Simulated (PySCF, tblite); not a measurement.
# C₃H₆F₃Si radical: changes of charge

Aim: compute the changes of charge of C₃H₆F₃Si radical (`C[Si](C)C(F)(F)F`).

Programs: tblite 0.8.0 and PySCF 2.14.0, with routines of our own; each step states its level. All values are computed. Atoms count from 0.

## Step 1: The system as given

13 atoms, charge 0, multiplicity 2; geometry from: start built from the parent or by distance geometry.

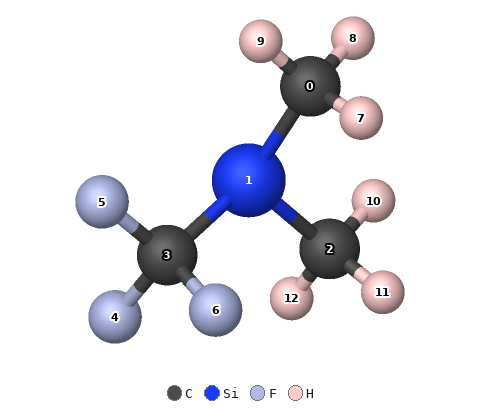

The starting geometry (carbon dark grey, silicon blue, fluorine light blue, hydrogen pink).

## Step 2: Relaxing the molecule with GFN2-xTB

Job settings and geometry (Å):

```
{"job": {"kind": "relax", "xc": "GFN2-xTB", "basis": "xTB"}, "charge": 0, "multiplicity": 2}
C      0.101900     1.774900    -0.044100
Si     0.236800     0.016100     0.433300
C     -1.375600    -0.777100     0.808400
C      1.310200    -0.955800    -0.653300
F      1.486900    -2.230800    -0.147500
F      2.530300    -0.415700    -0.767500
F      0.792300    -1.074700    -1.888900
H     -0.421500     1.886700    -0.992600
H     -0.471500     2.342400     0.704400
H      1.058200     2.250500    -0.136500
H     -1.961000    -0.196500     1.539800
H     -2.010900    -0.836200    -0.101900
H     -1.284900    -1.782900     1.211100
```

Started as:

```bash
$ OMP_NUM_THREADS=1 python redox_run.py task.json out
```

This one command runs all jobs of the session in turn.

Output:

```text
step      E/eV     max force
  0    -689.16218    3.131
  1    -689.39141    1.595
  2    -689.48613    0.782
  3    -689.53386    0.406
  4    -689.55435    0.352
  5    -689.56632    0.306
  6    -689.57766    0.252
  7    -689.58658    0.270
  8    -689.59301    0.216
  9    -689.59645    0.132
 10    -689.59829    0.105
 11    -689.59941    0.103
 12    -689.60031    0.112
 13    -689.60131    0.096
 14    -689.60249    0.081
 15    -689.60395    0.106
 16    -689.60605    0.153
 17    -689.60940    0.184
 18    -689.61409    0.182
 19    -689.61798    0.125
 20    -689.61953    0.085
 21    -689.62014    0.048
 22    -689.62039    0.034
 23    -689.62052    0.030
 24    -689.62064    0.029
 25    -689.62072    0.027
 26    -689.62079    0.021
 27    -689.62088    0.024
 28    -689.62098    0.030
 29    -689.62111    0.043
 30    -689.62124    0.041
 31    -689.62133    0.023
 32    -689.62138    0.018
 33    -689.62143    0.030
 34    -689.62151    0.048
 35    -689.62164    0.059
 36    -689.62181    0.051
 37    -689.62194    0.023
 38    -689.62199    0.014
 39    -689.62201    0.012
 40    -689.62203    0.014
 41    -689.62204    0.009
```

Along the way: (not every step is listed)

| step | energy from step 0 (eV) | largest force (eV/Å) |
| --- | --- | --- |
| 0 | 0.0000 | 3.1312 |
| 1 | -0.2292 | 1.5950 |
| 2 | -0.3239 | 0.7819 |
| 3 | -0.3717 | 0.4065 |
| 4 | -0.3922 | 0.3522 |
| 5 | -0.4041 | 0.3055 |
| 6 | -0.4155 | 0.2518 |
| 7 | -0.4244 | 0.2703 |
| 8 | -0.4308 | 0.2157 |
| 10 | -0.4361 | 0.1053 |
| 12 | -0.4381 | 0.1124 |
| 14 | -0.4403 | 0.0808 |
| 16 | -0.4439 | 0.1529 |
| 18 | -0.4519 | 0.1823 |
| 20 | -0.4574 | 0.0849 |
| 22 | -0.4582 | 0.0343 |
| 24 | -0.4585 | 0.0286 |
| 26 | -0.4586 | 0.0210 |
| 28 | -0.4588 | 0.0297 |
| 30 | -0.4591 | 0.0406 |
| 32 | -0.4592 | 0.0182 |
| 34 | -0.4593 | 0.0480 |
| 36 | -0.4596 | 0.0514 |
| 37 | -0.4598 | 0.0229 |
| 38 | -0.4598 | 0.0145 |
| 39 | -0.4598 | 0.0124 |
| 40 | -0.4598 | 0.0140 |
| 41 | -0.4599 | 0.0088 |

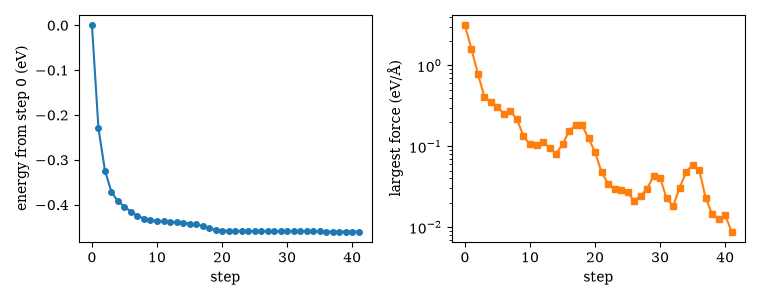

Energy and largest force along the relaxation.

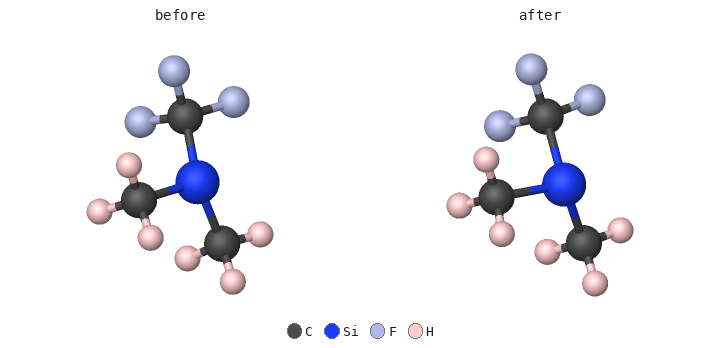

Before and after, at one scale.

Distances of close pairs at the start and the end, largest changes first:

| bond | before (Å) | after (Å) | change (Å) |
| --- | --- | --- | --- |
| Si1–C3 | 1.810 | 1.969 | +0.158 |
| C0–Si1 | 1.827 | 1.900 | +0.072 |
| Si1–C2 | 1.836 | 1.900 | +0.064 |
| C3–F4 | 1.383 | 1.348 | -0.035 |
| C2–H11 | 1.112 | 1.090 | -0.022 |
| C2–H10 | 1.102 | 1.086 | -0.016 |
| C0–H8 | 1.100 | 1.085 | -0.015 |
| C0–H9 | 1.072 | 1.087 | +0.015 |

The next job starts from the end point, and lists it.

## Step 3: Infrared spectrum with GFN2-xTB

Job settings and geometry (Å):

```
{"job": {"kind": "ir", "xc": "GFN2-xTB", "basis": "xTB"}, "charge": 0, "multiplicity": 2}
C      0.144429     1.846389    -0.050075
Si     0.224119     0.098465     0.689798
C     -1.418456    -0.845032     0.839373
C      1.280222    -0.942188    -0.605605
F      1.467081    -2.223182    -0.228431
F      2.507399    -0.428082    -0.824156
F      0.681184    -0.998556    -1.821089
H     -0.346323     1.822215    -1.022842
H     -0.415504     2.521887     0.589054
H      1.137677     2.264757    -0.190638
H     -2.092263    -0.359615     1.538727
H     -1.916946    -0.890540    -0.128890
H     -1.261397    -1.865546     1.179319
```

Output:

```text
mode    cm-1     km/mol
  1      28.9      0.08
  2      99.9      2.60
  3     107.0      0.60
  4     112.9      0.53
  5     127.7      0.49
  6     149.3      1.29
  7     240.3      5.01
  8     249.7      4.67
  9     367.3     57.77
 10     456.3      2.36
 11     456.9      4.83
 12     637.9      7.71
 13     685.8     15.22
 14     766.2     14.26
 15     796.5      2.61
 16     825.4    110.00
 17     847.8     90.19
 18     855.6    112.96
 19     989.7    259.74
 20    1024.4    219.64
 21    1110.5    111.69
 22    1352.0     10.75
 23    1359.4      3.12
 24    1453.0      0.65
 25    1456.7      5.79
 26    1463.3      2.16
 27    1467.6      3.57
 28    2988.7      1.92
 29    2992.8     16.10
 30    3034.8      7.11
 31    3038.8      2.27
 32    3049.6      2.96
 33    3053.0     23.70
ZPE 225.171  H(298)-E 253.425  G(298)-E 132.061 kJ/mol  S 407.06 J/(mol K)
```

Which atoms move in the most intense modes:

| cm⁻¹ | km/mol | atoms |
| --- | --- | --- |
| 367 | 57.8 | Si1 58 %, F6 13 % |
| 825 | 110.0 | Si1 25 %, H9 18 %, H12 17 %, C0 13 % |
| 848 | 90.2 | H11 19 %, H7 19 %, H12 16 %, H9 15 % |
| 856 | 113.0 | H10 24 %, H8 23 % |
| 990 | 259.7 | C3 71 %, F6 22 % |
| 1024 | 219.6 | C3 71 %, F4 14 %, F5 14 % |
| 1110 | 111.7 | C3 70 %, F5 12 %, F4 12 % |
| 3053 | 23.7 | H8 74 %, H10 19 % |

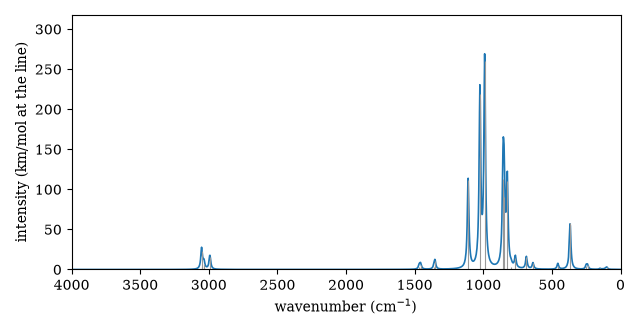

The infrared spectrum from these modes, unscaled. Lines are broadened to a width of 14 cm⁻¹ (Lorentzian).

## Step 4: Optimising the geometry at BP86-D3(BJ)/def2-SVP

Settings changed since step 3:

```diff
@@ -1,2 +1,2 @@
-{"job": {"kind": "ir", "xc": "GFN2-xTB", "basis": "xTB"}, "charge": 0, "multiplicity": 2}
+{"job": {"xc": "BP86", "basis": "def2-SVP", "d3": "d3bj", "grid": 1, "kind": "geom"}, "charge": 0, "multiplicity": 2}
 C      0.144429     1.846389    -0.050075
```

Output:

```text
step   0  E = -706.55475728  max force = 0.014168
step   1  E = -706.55786766  max force = 0.003715
step   2  E = -706.55806395  max force = 0.001801
step   3  E = -706.55811500  max force = 0.000290
step   4  E = -706.55812967  max force = 0.000425
optimisation converged
```

It took 90 s on 1 thread of Intel Xeon at 2.70GHz, shared host.

Along the way:

| step | energy from step 0 (eV) | largest force component (eV/Å) |
| --- | --- | --- |
| 0 | 0.0000 | 0.7285 |
| 1 | -0.0846 | 0.1910 |
| 2 | -0.0900 | 0.0926 |
| 3 | -0.0914 | 0.0149 |
| 4 | -0.0918 | 0.0219 |

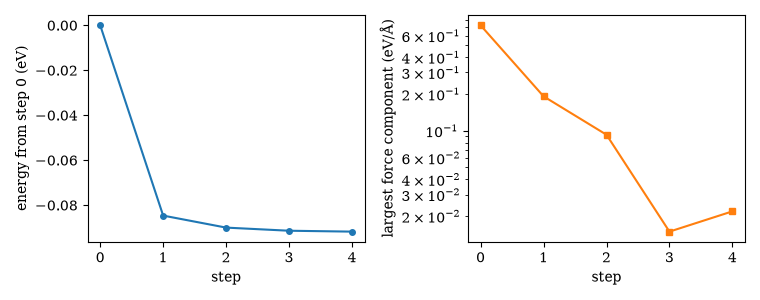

Energy and force, step by step.

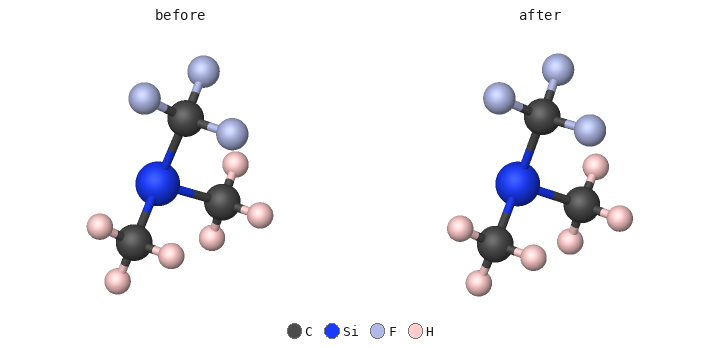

Before and after, at one scale.

Close pairs (by a distance rule), those that changed most:

| bond | before (Å) | after (Å) | change (Å) |
| --- | --- | --- | --- |
| C0–H8 | 1.085 | 1.109 | +0.023 |
| C2–H10 | 1.086 | 1.109 | +0.023 |
| C0–H7 | 1.090 | 1.112 | +0.022 |
| C2–H11 | 1.090 | 1.112 | +0.022 |
| C0–H9 | 1.087 | 1.108 | +0.022 |
| C2–H12 | 1.087 | 1.108 | +0.021 |
| C3–F6 | 1.356 | 1.372 | +0.016 |
| Si1–C3 | 1.969 | 1.954 | -0.015 |

The final coordinates are the input of the step that follows.

| at the end point | value |
| --- | --- |
| point group (found at 0.08 Å tolerance) | Cs |
| rotational constants (GHz, main isotopes) | 2.750, 1.664, 1.338 |
| dipole moment (D) | 2.53 |
| ⟨S²⟩ | 0.752 |

## Step 5: Single point (C3H6F3Si radical): B3LYP-D3(BJ)/ma-def2-SVP

Geometry: BP86-D3(BJ)/def2-SVP.

Job settings and geometry (Å):

```
{"job": {"kind": "sp", "xc": "B3LYP", "basis": "ma-def2-SVP", "d3": "d3bj", "grid": 2}, "charge": 0, "multiplicity": 2}
C      0.094104     1.825722    -0.072945
Si     0.233014     0.085637     0.655683
C     -1.430134    -0.803164     0.805617
C      1.344786    -0.966317    -0.558509
F      1.500201    -2.252594    -0.135796
F      2.591094    -0.438882    -0.717931
F      0.784908    -1.029796    -1.809809
H     -0.416941     1.783897    -1.059872
H     -0.488377     2.493903     0.593272
H      1.098744     2.269542    -0.222790
H     -2.099848    -0.283289     1.520304
H     -1.933937    -0.835349    -0.185406
H     -1.286963    -1.845619     1.154192
```

Output:

```text
coarse grid: 11864 points
cycle   1  E = -706.3288124738  dE =  5.500e-01  |g| = 6.265e-01  |ddm| = 2.624e+00
cycle   2  E = -706.1129463418  dE =  2.159e-01  |g| = 1.008e+00  |ddm| = 1.256e+00
cycle   3  E = -706.4837346260  dE = -3.708e-01  |g| = 5.461e-02  |ddm| = 7.692e-01
cycle   4  E = -706.4846570376  dE = -9.224e-04  |g| = 3.289e-02  |ddm| = 7.642e-02
cycle   5  E = -706.4851678488  dE = -5.108e-04  |g| = 5.176e-03  |ddm| = 3.237e-02
cycle   6  E = -706.4851822144  dE = -1.437e-05  |g| = 2.019e-03  |ddm| = 8.832e-03
cycle   7  E = -706.4851838658  dE = -1.651e-06  |g| = 8.484e-04  |ddm| = 2.449e-03
final grid: 112600 points
cycle   8  E = -706.5786279646  dE = -2.449e-05  |g| = 4.831e-03  |ddm| = 2.012e-02
cycle   9  E = -706.5786178832  dE =  1.008e-05  |g| = 7.184e-03  |ddm| = 8.966e-03
cycle  10  E = -706.5786373665  dE = -1.948e-05  |g| = 4.197e-04  |ddm| = 5.264e-03
cycle  11  E = -706.5786374347  dE = -6.819e-08  |g| = 1.319e-04  |ddm| = 4.258e-04
cycle  12  E = -706.5786374414  dE = -6.771e-09  |g| = 3.662e-05  |ddm| = 1.288e-04
converged SCF energy = -706.5786374414
```

Wall time 32 s (1 thread of Intel Xeon at 2.70GHz, shared host).

The fields below are evaluated on a grid from the run's orbitals.

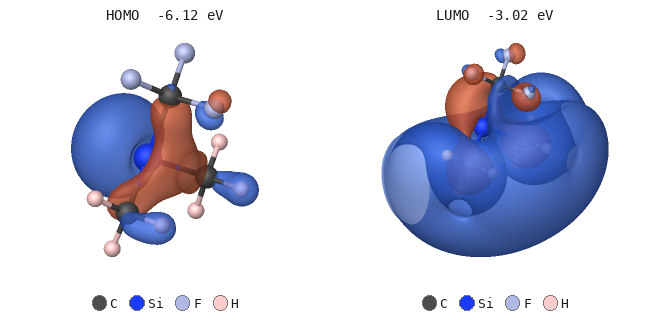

Frontier orbitals at B3LYP/ma-def2-SVP (alpha spin); each surface holds 70 % of the orbital's density, blue and red mark the sign. The LUMO is diffuse and is cut off by the edge of the grid.

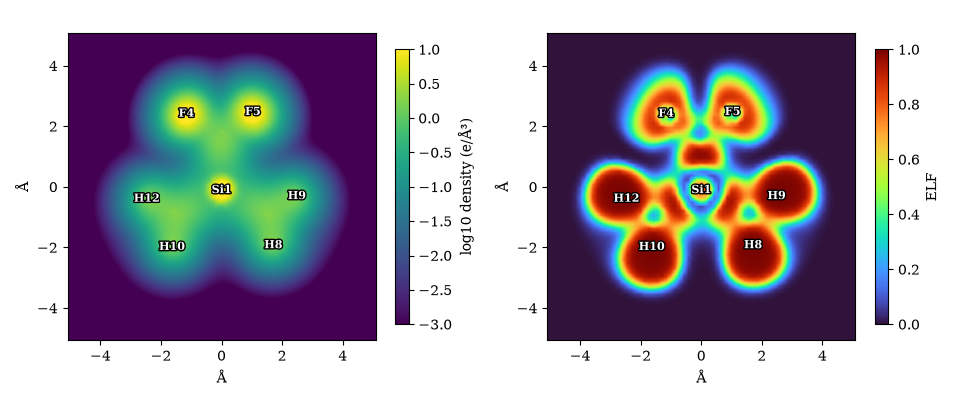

Density (left) and ELF (right) in a plane through or near 7 of the atoms.

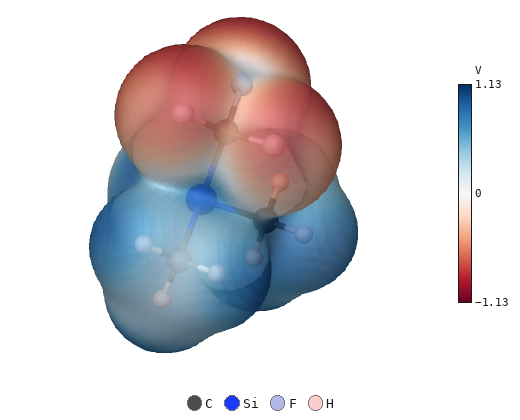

The potential that a unit positive charge feels on the 0.002 e/bohr³ surface, from -0.81 V near F5 to 1.13 V near H10.

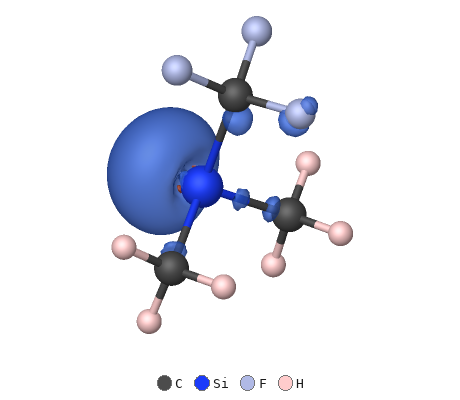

Spin density at ±0.05 e/Å³ (alpha excess blue, beta excess red).

## Step 6: Single point (C3H6F3Si+): B3LYP-D3(BJ)/ma-def2-SVP

Geometry: BP86-D3(BJ)/def2-SVP, that of another charge or spin state.

Settings changed since step 5:

```diff
@@ -1,2 +1,2 @@
-{"job": {"kind": "sp", "xc": "B3LYP", "basis": "ma-def2-SVP", "d3": "d3bj", "grid": 2}, "charge": 0, "multiplicity": 2}
+{"job": {"kind": "sp", "xc": "B3LYP", "basis": "ma-def2-SVP", "d3": "d3bj", "grid": 2}, "charge": 1, "multiplicity": 1}
 C      0.094104     1.825722    -0.072945
```

Output:

```text
coarse grid: 11864 points
cycle   1  E = -705.9681287825  dE =  9.107e-01  |g| = 9.632e-01  |ddm| = 3.609e+00
cycle   2  E = -705.5787883421  dE =  3.893e-01  |g| = 1.741e+00  |ddm| = 2.582e+00
cycle   3  E = -706.1732600711  dE = -5.945e-01  |g| = 9.560e-02  |ddm| = 1.551e+00
cycle   4  E = -706.1737990775  dE = -5.390e-04  |g| = 8.120e-02  |ddm| = 1.445e-01
cycle   5  E = -706.1749445646  dE = -1.145e-03  |g| = 1.545e-02  |ddm| = 6.844e-02
cycle   6  E = -706.1749822293  dE = -3.766e-05  |g| = 4.700e-03  |ddm| = 1.658e-02
cycle   7  E = -706.1749876051  dE = -5.376e-06  |g| = 9.579e-04  |ddm| = 5.793e-03
final grid: 112600 points
cycle   8  E = -706.2683356156  dE = -2.313e-05  |g| = 7.150e-03  |ddm| = 2.575e-02
cycle   9  E = -706.2683234540  dE =  1.216e-05  |g| = 1.073e-02  |ddm| = 1.392e-02
cycle  10  E = -706.2683464151  dE = -2.296e-05  |g| = 5.500e-04  |ddm| = 8.217e-03
cycle  11  E = -706.2683464720  dE = -5.688e-08  |g| = 1.895e-04  |ddm| = 5.832e-04
cycle  12  E = -706.2683464796  dE = -7.573e-09  |g| = 5.534e-05  |ddm| = 2.315e-04
converged SCF energy = -706.2683464796
```

Wall time 14 s (1 thread of Intel Xeon at 2.70GHz, shared host).

## Step 7: Geometry optimisation with GFN2-xTB

This step treats C3H6F3Si+, `C[Si+](C)C(F)(F)F`.

Job settings and geometry (Å):

```
{"job": {"kind": "relax", "xc": "GFN2-xTB", "basis": "xTB"}, "charge": 1, "multiplicity": 1}
C      0.110300     1.819600    -0.078200
Si     0.222300     0.094300     0.632700
C     -1.412700    -0.810800     0.808800
C      1.342300    -0.951700    -0.579100
F      1.497000    -2.256400    -0.124500
F      2.580100    -0.440600    -0.726700
F      0.785300    -1.024000    -1.820800
H     -0.405500     1.792900    -1.054800
H     -0.479400     2.487100     0.592000
H      1.089400     2.266900    -0.217500
H     -2.106800    -0.287300     1.513400
H     -1.942400    -0.842100    -0.185500
H     -1.298100    -1.843300     1.170800
```

Output:

```text
step      E/eV     max force
  0    -677.78329    2.300
  1    -677.99007    1.868
  2    -678.10056    1.144
  3    -678.15577    0.719
  4    -678.20324    0.481
  5    -678.21713    0.452
  6    -678.24599    0.441
  7    -678.27262    0.465
  8    -678.30567    0.500
  9    -678.33438    0.437
 10    -678.35846    0.295
 11    -678.37685    0.363
 12    -678.39669    0.393
 13    -678.42058    0.458
 14    -678.45056    0.433
 15    -678.48627    0.590
 16    -678.52060    0.595
 17    -678.54784    0.549
 18    -678.56388    0.303
 19    -678.57089    0.243
 20    -678.57459    0.166
 21    -678.57701    0.151
 22    -678.57890    0.125
 23    -678.58127    0.086
 24    -678.58287    0.113
 25    -678.58477    0.119
 26    -678.58568    0.084
 27    -678.58635    0.064
 28    -678.58694    0.070
 29    -678.58755    0.071
 30    -678.58817    0.078
 31    -678.58883    0.071
 32    -678.58958    0.073
 33    -678.59049    0.078
 34    -678.59153    0.084
 35    -678.59267    0.077
 36    -678.59385    0.087
 37    -678.59488    0.072
 38    -678.59554    0.069
 39    -678.59591    0.058
 40    -678.59613    0.042
 41    -678.59635    0.046
 42    -678.59656    0.042
 43    -678.59672    0.043
 44    -678.59681    0.030
 45    -678.59687    0.016
 46    -678.59691    0.013
 47    -678.59693    0.008
```

Relaxation path: (not every step is listed)

| step | energy from step 0 (eV) | largest force (eV/Å) |
| --- | --- | --- |
| 0 | 0.0000 | 2.2997 |
| 1 | -0.2068 | 1.8685 |
| 2 | -0.3173 | 1.1435 |
| 3 | -0.3725 | 0.7194 |
| 4 | -0.4200 | 0.4814 |
| 5 | -0.4338 | 0.4521 |
| 6 | -0.4627 | 0.4406 |
| 7 | -0.4893 | 0.4646 |
| 8 | -0.5224 | 0.4999 |
| 11 | -0.5936 | 0.3632 |
| 14 | -0.6673 | 0.4332 |
| 17 | -0.7645 | 0.5487 |
| 20 | -0.7913 | 0.1656 |
| 23 | -0.7980 | 0.0862 |
| 26 | -0.8024 | 0.0840 |
| 29 | -0.8043 | 0.0713 |
| 32 | -0.8063 | 0.0731 |
| 35 | -0.8094 | 0.0773 |
| 38 | -0.8123 | 0.0688 |
| 41 | -0.8131 | 0.0459 |
| 42 | -0.8133 | 0.0419 |
| 43 | -0.8134 | 0.0430 |
| 44 | -0.8135 | 0.0299 |
| 45 | -0.8136 | 0.0155 |
| 46 | -0.8136 | 0.0133 |
| 47 | -0.8136 | 0.0081 |

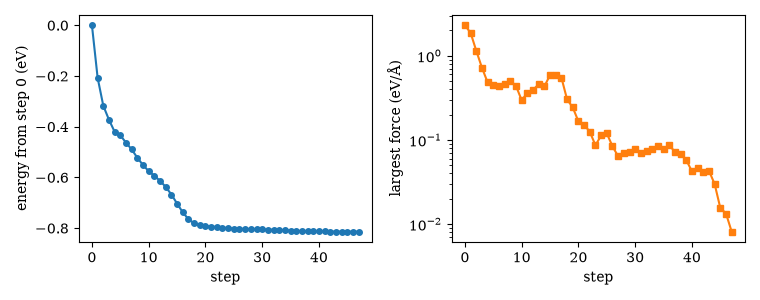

Energy and largest force along the relaxation.

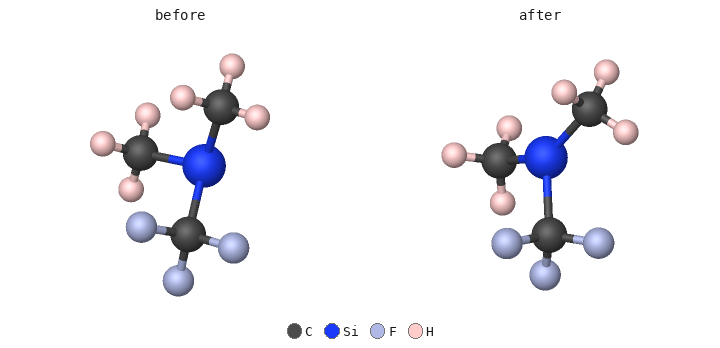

Before and after, at one scale.

Close pairs (by a distance rule), those that changed most:

| bond | before (Å) | after (Å) | change (Å) |
| --- | --- | --- | --- |
| C3–F4 | 1.390 | 1.337 | -0.053 |
| C2–H11 | 1.127 | 1.096 | -0.031 |
| C2–H10 | 1.119 | 1.092 | -0.027 |
| C3–F6 | 1.363 | 1.336 | -0.027 |
| C0–H8 | 1.115 | 1.092 | -0.023 |
| Si1–C3 | 1.954 | 1.975 | +0.022 |
| C0–H9 | 1.085 | 1.101 | +0.015 |
| C3–F5 | 1.347 | 1.337 | -0.010 |

The end geometry stands in the next job.

[end of part 1 of 3]
